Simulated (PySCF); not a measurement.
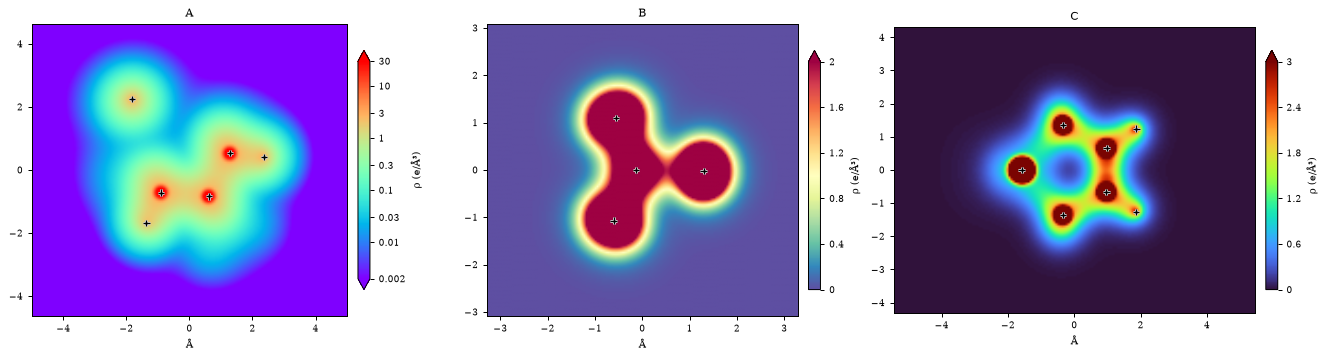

The electron density of 3 systems, each on a plane through atoms (crosses mark nuclei in the plane).

These are results of PySCF, PBE0/pcSseg-1, SCF density, gas phase, non-relativistic, not measurements.

System 1: C₇H₉PS, the plane of atoms C6, C7 and H15. Geometry: GFN2-xTB.

```yaml
atoms:
  - { symbol: C, position_ang: [2.0551, 1.8539, -0.3620] }
  - { symbol: C, position_ang: [1.9722, 0.6765, -0.1592] }
  - { symbol: C, position_ang: [1.8070, -0.7331, 0.0786] }
  - { symbol: P, position_ang: [0.0133, -1.2213, 0.0379] }
  - { symbol: S, position_ang: [-0.3033, -3.1100, 0.3308] }
  - { symbol: C, position_ang: [-0.8496, -0.0304, 1.1678] }
  - { symbol: C, position_ang: [-1.7560, 0.7420, 0.2612] }
  - { symbol: C, position_ang: [-1.6662, 0.5265, -1.0399] }
  - { symbol: C, position_ang: [-0.6669, -0.4790, -1.5199] }
  - { symbol: H, position_ang: [2.1584, 2.8827, -0.5379] }
  - { symbol: H, position_ang: [2.1950, -1.0200, 1.0622] }
  - { symbol: H, position_ang: [2.3204, -1.3291, -0.6841] }
  - { symbol: H, position_ang: [-0.1337, 0.6255, 1.6717] }
  - { symbol: H, position_ang: [-1.4090, -0.5815, 1.9296] }
  - { symbol: H, position_ang: [-2.4513, 1.4407, 0.6997] }
  - { symbol: H, position_ang: [-2.2818, 1.0315, -1.7679] }
  - { symbol: H, position_ang: [0.1238, -0.0096, -2.1124] }
  - { symbol: H, position_ang: [-1.1361, -1.2589, -2.1269] }
```

System 2: C₄H₁₂SSi (SMILES CC(C)CS[SiH3]), the plane of atoms C1, C2 and C4. Geometry: GFN2-xTB.

```xyz
18

C    -0.5170    1.2696   -0.7480
C    -1.0405   -0.0039   -0.0925
C    -2.2572   -0.5318   -0.8527
C     0.0276   -1.0920   -0.0402
S     1.3468   -0.7694    1.1903
Si    2.8982    0.2094    0.0841
H    -1.3028    2.0202   -0.7936
H     0.3133    1.6825   -0.1802
H    -0.1775    1.0664   -1.7623
H    -1.3398    0.2261    0.9355
H    -1.9759   -0.8249   -1.8624
H    -3.0233    0.2372   -0.9181
H    -2.6818   -1.3966   -0.3484
H    -0.4148   -2.0342    0.2836
H     0.4918   -1.2363   -1.0152
H     4.1375   -0.3211    0.6260
H     2.8083    1.6543    0.2674
H     2.6983   -0.1493   -1.3143
```

System 3: FNO₂ (Nitryl fluoride), the molecular plane. Geometry: PBE0-D3(BJ)/def2-SVP.

```
atom    x (Å)    y (Å)   z (Å)
   O  -0.2442   1.1938  0.2865
   N   0.1083   0.0760  0.3041
   O   1.1475  -0.4645  0.2563
   F  -0.9820  -0.8403  0.4076
```

**Match each panel to its system.**

Panel A is system 2, C₄H₁₂SSi: the plane holds C and H. C–C (1.52 Å): the density is about 1.6 e/Å³ at the midpoint. Panel B is system 3, FNO₂: the plane holds O, N and F. N–O (1.17 Å): the density is about 3.8 e/Å³ at the midpoint. Panel C is system 1, C₇H₉PS: the plane holds P, C and H. C–P (1.85 Å): ρ is about 1.1 e/Å³ halfway.

Run times: 3 timed runs behind this (PBE0/pcSseg-1 NMR shielding; inputs of 4 to 18 atoms) took 4.9 to 78 s of wall time each, on one thread of Arm Neoverse N1 or Arm Neoverse V1. The hosts were shared with other jobs, which can slow a run.
